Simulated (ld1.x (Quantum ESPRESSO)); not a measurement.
# Pseudopotential generation for terbium: TM, PBE, part 2 of 2

Do these settings give a usable potential? It is generated, then checked for transferability, scattering, ghosts and hardness.

ld1.x (Quantum ESPRESSO) 7.5; PBE, scalar-relativistic. Earlier steps stand in the parts before.

## Step 3: Transferability test

Contents of Tb.test.in:

```
 &input
   title='Tb', zed=65., rel=1, dft='PBE', iswitch=2,
   config='[Xe] 4f9 5d0 6s2 6p0'
 /
 &test
   file_pseudo='Tb.UPF', nconf=8,
   configts(1)='4f9 5s2 5p6 5d0 6s2 6p0',
   configts(2)='4f9 5s2 5p6 5d0 6s1 6p0',
   configts(3)='4f9 5s2 5p6 5d0 6s0 6p0',
   configts(4)='4f8 5s2 5p6 5d0 6s0 6p0',
   configts(5)='4f8 5s2 5p6 5d1 6s2 6p0',
   configts(6)='4f9 5s2 5p6 5d0 6s0 6p2',
   configts(7)='4f9 5s2 5p6 5d0.5 6s1.5 6p0',
   configts(8)='4f9 5s2 5p6 5d0 6s1.5 6p0'
 /
```

Command:

```sh
$ ld1.x < Tb.test.in > Tb.test.out
```

Tb.test.out, the pseudopotential blocks, each with the warnings that came before it:

```text
     ---------------------- Testing the pseudopotential ----------------------

     Tb
     scalar relativistic calculation

     atomic number is 65.00   valence charge is 19.00
     dft =PBE   lsd =0 sic =0 latt =0  beta=0.20 tr2=1.0E-14
     mesh =1263 r(mesh) =  99.54529 xmin = -7.00 dx = 0.01250

     n l     nl             e AE (Ry)        e PS (Ry)    De AE-PS (Ry)
     4 3     4F   1( 9.00)       -0.22265       -0.22265       -0.00000
     1 0     5S   1( 2.00)       -3.48997       -3.48996       -0.00000
     2 1     5P   1( 6.00)       -1.82491       -1.82491        0.00000
     3 2     5D   1( 0.00)       -0.09556       -0.09556       -0.00000
     2 0     6S   1( 2.00)       -0.27228       -0.25651       -0.01577  !
     3 1     6P   1( 0.00)       -0.08613       -0.09315        0.00702  !

     eps = 6.3E-15  iter = 21

     Etot =  -23417.890058 Ry,  -11708.945029 Ha, -318616.625721 eV
     Etotps =  -251.159896 Ry,    -125.579948 Ha,   -3417.204472 eV

     Ekin =     253.463795 Ry,     126.731898 Ha,    3448.550613 eV
     Encl =    -533.298034 Ry,    -266.649017 Ha,   -7255.889389 eV
     Ehrt =     238.661784 Ry,     119.330892 Ha,    3247.158994 eV
     Ecxc =     -26.350850 Ry,     -13.175425 Ha,    -358.521583 eV
     Epseu=    -183.636591 Ry,     -91.818296 Ha,   -2498.503107 eV

     ---------------------- End of pseudopotential test ----------------------

     ---------------------- Testing the pseudopotential ----------------------

     Tb
     scalar relativistic calculation

     atomic number is 65.00   valence charge is 19.00
     dft =PBE   lsd =0 sic =0 latt =0  beta=0.20 tr2=1.0E-14
     mesh =1263 r(mesh) =  99.54529 xmin = -7.00 dx = 0.01250

     n l     nl             e AE (Ry)        e PS (Ry)    De AE-PS (Ry)
     4 3     4F   1( 9.00)       -0.68946       -0.67618       -0.01327  !
     1 0     5S   1( 2.00)       -3.96157       -3.94652       -0.01505  !
     2 1     5P   1( 6.00)       -2.29533       -2.28106       -0.01426  !
     3 2     5D   1( 0.00)       -0.51132       -0.50152       -0.00980  !
     2 0     6S   1( 1.00)       -0.64230       -0.61401       -0.02829  !
     3 1     6P   1( 0.00)       -0.39677       -0.40632        0.00955  !

     eps = 1.9E-15  iter = 28

     Etot =  -23417.437082 Ry,  -11708.718541 Ha, -318610.462666 eV
     Etotps =  -250.728450 Ry,    -125.364225 Ha,   -3411.334345 eV
     dEtot_ae =       0.452976 Ry
     dEtot_ps =       0.431446 Ry,   Delta E=       0.021530 Ry

     Ekin =     253.822466 Ry,     126.911233 Ha,    3453.430582 eV
     Encl =    -524.656891 Ry,    -262.328446 Ha,   -7138.320657 eV
     Ehrt =     230.313371 Ry,     115.156686 Ha,    3133.573051 eV
     Ecxc =     -26.080750 Ry,     -13.040375 Ha,    -354.846682 eV
     Epseu=    -184.126646 Ry,     -92.063323 Ha,   -2505.170640 eV

     ---------------------- End of pseudopotential test ----------------------

     ---------------------- Testing the pseudopotential ----------------------

     Tb
     scalar relativistic calculation

     atomic number is 65.00   valence charge is 19.00
     dft =PBE   lsd =0 sic =0 latt =0  beta=0.20 tr2=1.0E-14
     mesh =1263 r(mesh) =  99.54529 xmin = -7.00 dx = 0.01250

     n l     nl             e AE (Ry)        e PS (Ry)    De AE-PS (Ry)
     4 3     4F   1( 9.00)       -1.23653       -1.20685       -0.02967  !
     1 0     5S   1( 2.00)       -4.51437       -4.48068       -0.03369  !
     2 1     5P   1( 6.00)       -2.84375       -2.81215       -0.03160  !
     3 2     5D   1( 0.00)       -0.99868       -0.97569       -0.02299  !
     2 0     6S   1( 0.00)       -1.05344       -1.00758       -0.04586  !
     3 1     6P   1( 0.00)       -0.73916       -0.75334        0.01418  !

     eps = 2.7E-15  iter = 22

     Etot =  -23416.590081 Ry,  -11708.295041 Ha, -318598.938634 eV
     Etotps =  -249.917497 Ry,    -124.958748 Ha,   -3400.300766 eV
     dEtot_ae =       1.299977 Ry
     dEtot_ps =       1.242399 Ry,   Delta E=       0.057577 Ry

     Ekin =     254.298682 Ry,     127.149341 Ha,    3459.909835 eV
     Encl =    -514.529845 Ry,    -257.264922 Ha,   -7000.535173 eV
     Ehrt =     221.009958 Ry,     110.504979 Ha,    3006.993671 eV
     Ecxc =     -25.805861 Ry,     -12.902930 Ha,    -351.106625 eV
     Epseu=    -184.890432 Ry,     -92.445216 Ha,   -2515.562474 eV

     ---------------------- End of pseudopotential test ----------------------

     Warning: n=4, l=3 expected 0 nodes, found 1
     ---------------------- Testing the pseudopotential ----------------------

     Tb
     scalar relativistic calculation

     atomic number is 65.00   valence charge is 19.00
     dft =PBE   lsd =0 sic =0 latt =0  beta=0.20 tr2=1.0E-14
     mesh =1263 r(mesh) =  99.54529 xmin = -7.00 dx = 0.01250

     n l     nl             e AE (Ry)        e PS (Ry)    De AE-PS (Ry)
     4 3     4F   1( 8.00)       -2.51531       -2.45306       -0.06225  !
     1 0     5S   1( 2.00)       -5.62160       -5.60243       -0.01917  !
     2 1     5P   1( 6.00)       -3.87641       -3.84267       -0.03373  !
     3 2     5D   1( 0.00)       -1.82132       -1.78505       -0.03628  !
     2 0     6S   1( 0.00)       -1.67715       -1.60956       -0.06760  !
     3 1     6P   1( 0.00)       -1.27135       -1.32633        0.05498  !

     eps = 8.7E-15  iter = 22

     Etot =  -23414.730380 Ry,  -11707.365190 Ha, -318573.636102 eV
     Etotps =  -248.103628 Ry,    -124.051814 Ha,   -3375.621828 eV
     dEtot_ae =       3.159679 Ry
     dEtot_ps =       3.056268 Ry,   Delta E=       0.103411 Ry

     Ekin =     239.415136 Ry,     119.707568 Ha,    3257.408869 eV
     Encl =    -491.707101 Ry,    -245.853551 Ha,   -6690.015923 eV
     Ehrt =     201.608777 Ry,     100.804388 Ha,    2743.027145 eV
     Ecxc =     -24.502901 Ry,     -12.251450 Ha,    -333.378950 eV
     Epseu=    -172.917539 Ry,     -86.458769 Ha,   -2352.662968 eV

     ---------------------- End of pseudopotential test ----------------------

     ---------------------- Testing the pseudopotential ----------------------

     Tb
     scalar relativistic calculation

     atomic number is 65.00   valence charge is 19.00
     dft =PBE   lsd =0 sic =0 latt =0  beta=0.20 tr2=1.0E-14
     mesh =1263 r(mesh) =  99.54529 xmin = -7.00 dx = 0.01250

     n l     nl             e AE (Ry)        e PS (Ry)    De AE-PS (Ry)
     4 3     4F   1( 8.00)       -0.65926       -0.64436       -0.01490  !
     1 0     5S   1( 2.00)       -3.76855       -3.79561        0.02706  !
     2 1     5P   1( 6.00)       -2.04978       -2.05655        0.00677  !
     3 2     5D   1( 1.00)       -0.17811       -0.17523       -0.00288
     2 0     6S   1( 2.00)       -0.30826       -0.28957       -0.01869  !
     3 1     6P   1( 0.00)       -0.09790       -0.11121        0.01331  !

     eps = 2.0E-15  iter = 19

     Etot =  -23417.588581 Ry,  -11708.794291 Ha, -318612.523920 eV
     Etotps =  -250.865694 Ry,    -125.432847 Ha,   -3413.201649 eV
     dEtot_ae =       0.301477 Ry
     dEtot_ps =       0.294202 Ry,   Delta E=       0.007275 Ry

     Ekin =     239.836636 Ry,     119.918318 Ha,    3263.143671 eV
     Encl =    -526.279287 Ry,    -263.139644 Ha,   -7160.394479 eV
     Ehrt =     232.782754 Ry,     116.391377 Ha,    3167.170716 eV
     Ecxc =     -25.709040 Ry,     -12.854520 Ha,    -349.789311 eV
     Epseu=    -171.496757 Ry,     -85.748378 Ha,   -2333.332246 eV

     ---------------------- End of pseudopotential test ----------------------

     ---------------------- Testing the pseudopotential ----------------------

     Tb
     scalar relativistic calculation

     atomic number is 65.00   valence charge is 19.00
     dft =PBE   lsd =0 sic =0 latt =0  beta=0.20 tr2=1.0E-14
     mesh =1263 r(mesh) =  99.54529 xmin = -7.00 dx = 0.01250

     n l     nl             e AE (Ry)        e PS (Ry)    De AE-PS (Ry)
     4 3     4F   1( 9.00)       -0.41851       -0.36883       -0.04969  !
     1 0     5S   1( 2.00)       -3.69291       -3.64158       -0.05132  !
     2 1     5P   1( 6.00)       -2.02517       -1.97659       -0.04857  !
     3 2     5D   1( 0.00)       -0.23789       -0.20645       -0.03144  !
     2 0     6S   1( 0.00)       -0.37724       -0.33772       -0.03952  !
     3 1     6P   1( 2.00)       -0.16841       -0.16186       -0.00654  !

     eps = 7.7E-15  iter = 15

     Etot =  -23417.494662 Ry,  -11708.747331 Ha, -318611.246079 eV
     Etotps =  -250.820057 Ry,    -125.410028 Ha,   -3412.580724 eV
     dEtot_ae =       0.395396 Ry
     dEtot_ps =       0.339839 Ry,   Delta E=       0.055557 Ry

     Ekin =     254.046054 Ry,     127.023027 Ha,    3456.472649 eV
     Encl =    -530.496320 Ry,    -265.248160 Ha,   -7217.770138 eV
     Ehrt =     235.955239 Ry,     117.977620 Ha,    3210.334578 eV
     Ecxc =     -26.265091 Ry,     -13.132546 Ha,    -357.354771 eV
     Epseu=    -184.059939 Ry,     -92.029969 Ha,   -2504.263042 eV

     ---------------------- End of pseudopotential test ----------------------

     ---------------------- Testing the pseudopotential ----------------------

     Tb
     scalar relativistic calculation

     atomic number is 65.00   valence charge is 19.00
     dft =PBE   lsd =0 sic =0 latt =0  beta=0.20 tr2=1.0E-14
     mesh =1263 r(mesh) =  99.54529 xmin = -7.00 dx = 0.01250

     n l     nl             e AE (Ry)        e PS (Ry)    De AE-PS (Ry)
     4 3     4F   1( 9.00)       -0.18834       -0.18475       -0.00360
     1 0     5S   1( 2.00)       -3.45231       -3.44859       -0.00373
     2 1     5P   1( 6.00)       -1.79003       -1.78514       -0.00490
     3 2     5D   1( 0.50)       -0.07886       -0.07592       -0.00293
     2 0     6S   1( 1.50)       -0.26123       -0.24434       -0.01688  !
     3 1     6P   1( 0.00)       -0.08257       -0.08736        0.00479

     eps = 6.3E-15  iter = 18

     Etot =  -23417.800269 Ry,  -11708.900135 Ha, -318615.404078 eV
     Etotps =  -251.077400 Ry,    -125.538700 Ha,   -3416.082053 eV
     dEtot_ae =       0.089789 Ry
     dEtot_ps =       0.082496 Ry,   Delta E=       0.007293 Ry

     Ekin =     253.557212 Ry,     126.778606 Ha,    3449.821609 eV
     Encl =    -534.109836 Ry,    -267.054918 Ha,   -7266.934521 eV
     Ehrt =     239.364598 Ry,     119.682299 Ha,    3256.721266 eV
     Ecxc =     -26.394846 Ry,     -13.197423 Ha,    -359.120170 eV
     Epseu=    -183.494528 Ry,     -91.747264 Ha,   -2496.570238 eV

     ---------------------- End of pseudopotential test ----------------------

     ---------------------- Testing the pseudopotential ----------------------

     Tb
     scalar relativistic calculation

     atomic number is 65.00   valence charge is 19.00
     dft =PBE   lsd =0 sic =0 latt =0  beta=0.20 tr2=1.0E-14
     mesh =1263 r(mesh) =  99.54529 xmin = -7.00 dx = 0.01250

     n l     nl             e AE (Ry)        e PS (Ry)    De AE-PS (Ry)
     4 3     4F   1( 9.00)       -0.44488       -0.43853       -0.00636  !
     1 0     5S   1( 2.00)       -3.71441       -3.70725       -0.00716  !
     2 1     5P   1( 6.00)       -2.04906       -2.04222       -0.00683  !
     3 2     5D   1( 0.00)       -0.29307       -0.28854       -0.00453
     2 0     6S   1( 1.50)       -0.45114       -0.42957       -0.02158  !
     3 1     6P   1( 0.00)       -0.23475       -0.24313        0.00838  !

     eps = 6.2E-15  iter = 24

     Etot =  -23417.709843 Ry,  -11708.854922 Ha, -318614.173770 eV
     Etotps =  -250.988921 Ry,    -125.494460 Ha,   -3414.878234 eV
     dEtot_ae =       0.180215 Ry
     dEtot_ps =       0.170975 Ry,   Delta E=       0.009240 Ry

     Ekin =     253.627164 Ry,     126.813582 Ha,    3450.773363 eV
     Encl =    -529.186445 Ry,    -264.593223 Ha,   -7199.948380 eV
     Ehrt =     234.636671 Ry,     117.318335 Ha,    3192.394540 eV
     Ecxc =     -26.218536 Ry,     -13.109268 Ha,    -356.721362 eV
     Epseu=    -183.847774 Ry,     -91.923887 Ha,   -2501.376395 eV

     ---------------------- End of pseudopotential test ----------------------
```

Excitation and ionisation energies from 4f9 5s2 5p6 5d0 6s2 6p0, with the error of the potential. A star marks tests that logged a warning.

```tsv
valence configuration	charge	ΔE all-electron (eV)	error AE − PS (meV)
4f9 5s2 5p6 5d0 6s1 6p0	+1	6.163	+293
4f9 5s2 5p6 5d0 6s0 6p0	+2	17.687	+783
4f8 5s2 5p6 5d0 6s0 6p0 *	+3	42.990	+1407
4f8 5s2 5p6 5d1 6s2 6p0	0	4.102	+99
4f9 5s2 5p6 5d0 6s0 6p2	0	5.380	+756
4f9 5s2 5p6 5d0.5 6s1.5 6p0	0	1.222	+99
4f9 5s2 5p6 5d0 6s1.5 6p0	+0.5	2.452	+126
```

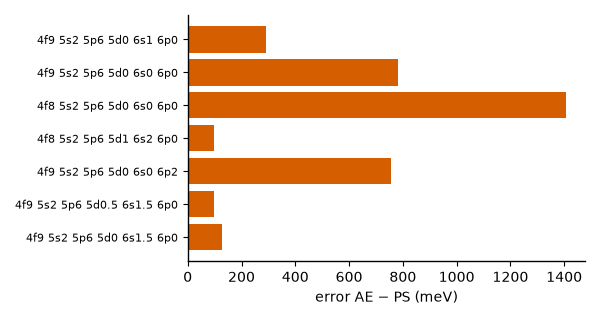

Error of the potential in each test configuration.

## Step 4: Scattering by logarithmic derivatives

Taken from the files of the generation run. The phase is arctan(r·u′/u) with u = r·R, unwrapped, with energies in Ry. A pole is an energy at which the radial function vanishes at the test radius. The pseudo phase is shifted by a multiple of π to meet the all-electron one at the reference energy. Levels narrower than the energy grid can be missing from the poles. The last column is the largest difference on the grid between −1 and +1 Ry.

| channel | radius (bohr) | reference (Ry) | poles AE | poles PS | window around the reference with phases within 0.05 rad (Ry) | largest difference near zero (rad) |
| --- | --- | --- | --- | --- | --- | --- |
| s | 2.74 | -3.49 | -3.40, 3.36 | -3.40, 3.74 | below -0.5 | 0.336 |
| p | 2.74 | -1.82 | -1.58, 4.88 | -1.58, 3.50 | below 0.0 | 0.537 |
| d | 2.74 | -0.10 | 0.98 | 0.98 | below 3.1 | 0.001 |
| f | 2.74 | -0.22 | -0.18, 4.10 | -0.17, 4.65 | below 1.2 | 0.025 |

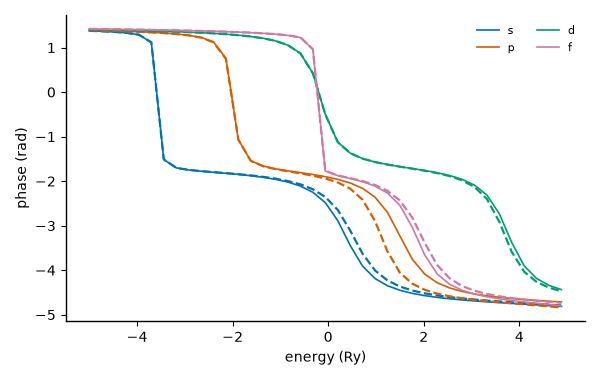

Phases by channel: all-electron solid, pseudo dashed.

## Step 5: Cutoff and ghost test in a Bessel basis

A separate test, outside the generator: the pseudo-atom's Hamiltonian at the reference potential is diagonalised in spherical Bessel functions j_l(qr) that vanish at 20 bohr, with q² up to the cutoff.

All-electron valence levels (Ry): 5s -3.4900, 6s -0.2723, 5p -1.8249, 6p -0.0861, 4f -0.2226, 5d -0.0956. The lowest levels of each channel (Ry) by cutoff; the last column sums, over occupied levels, occupation times the distance from the level at 400 Ry. A positive value at high cutoff is not a bound level.

```tsv
cutoff (Ry)	s #1	s #2	p #1	p #2	f #1	d #1	Σ f·Δε (mRy)
8	-3.4614	-0.2509	-1.7351	-0.0799	0.0939	-0.0622	3455.8
15	-3.4822	-0.2551	-1.8242	-0.0924	0.0939	-0.0926	2871.3
25	-3.4890	-0.2563	-1.8248	-0.0931	0.0939	-0.0955	2851.8
40	-3.4899	-0.2565	-1.8249	-0.0931	0.0939	-0.0955	2848.6
55	-3.4899	-0.2565	-1.8249	-0.0931	0.0939	-0.0955	2848.5
90	-3.4900	-0.2565	-1.8249	-0.0931	0.0938	-0.0955	2848.1
120	-3.4900	-0.2565	-1.8249	-0.0931	-0.0271	-0.0955	1759.6
180	-3.4900	-0.2565	-1.8249	-0.0931	-0.2201	-0.0955	23.1
200	-3.4900	-0.2565	-1.8249	-0.0931	-0.2221	-0.0955	5.0
260	-3.4900	-0.2565	-1.8249	-0.0931	-0.2223	-0.0955	2.5
300	-3.4900	-0.2565	-1.8249	-0.0931	-0.2225	-0.0955	0.8
400	-3.4900	-0.2565	-1.8249	-0.0931	-0.2226	-0.0955	0.0
```

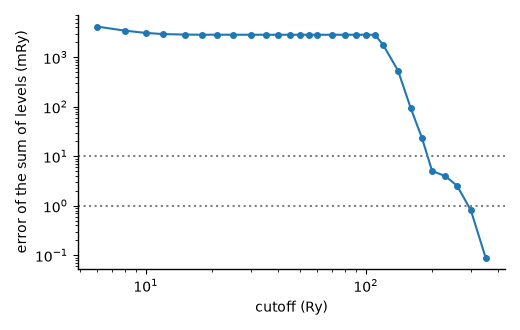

Occupation-weighted error of the valence levels against the cutoff; the dotted lines mark 10 and 1 mRy.

The sum stays within 10 mRy from 200 Ry and within 1 mRy from 300 Ry. The sum leaves out empty levels, which can need more. Ghost test: no level below the all-electron spectrum of its channel (s, p, f, d tested).

## Step 6: Results

What follows sums up all 2 parts.

```
                                                quantity                                                                value
               cutoffs for 10 and 1 mRy, occupied levels                                                    200 Ry and 300 Ry
                                            bound ghosts                                                           none found
                       largest miss of a reference level                                                         215 meV (6s)
                            largest test error (AE − PS)  +1407 meV, for 4f8 5s2 5p6 5d0 6s0 6p0 (this test logged a warning)
largest phase difference near zero energy, channels read                                                            0.537 rad
```

**Reading.** Already in the reference configuration the 6s level is off by 215 meV; it has no partial wave or projector of its own. By total energies transferability is poor: the largest error is 1407 meV on 43.0 eV, for 4f8 5s2 5p6 5d0 6s0 6p0. By its cutoff, 200 Ry for the looser tolerance, it is very hard. The slowest occupied level is 4f: taken alone it needs 200 Ry to come within 1 mRy, against 25 Ry for 5s. No bound ghost shows below the valence levels. Of the channels read, p scatters worst near zero energy, by up to 0.54 rad.

Cost: the calculation behind this needed 2.5 s (wall time) on one thread of Arm Neoverse V1. The machine was shared with other jobs, which can slow a run.
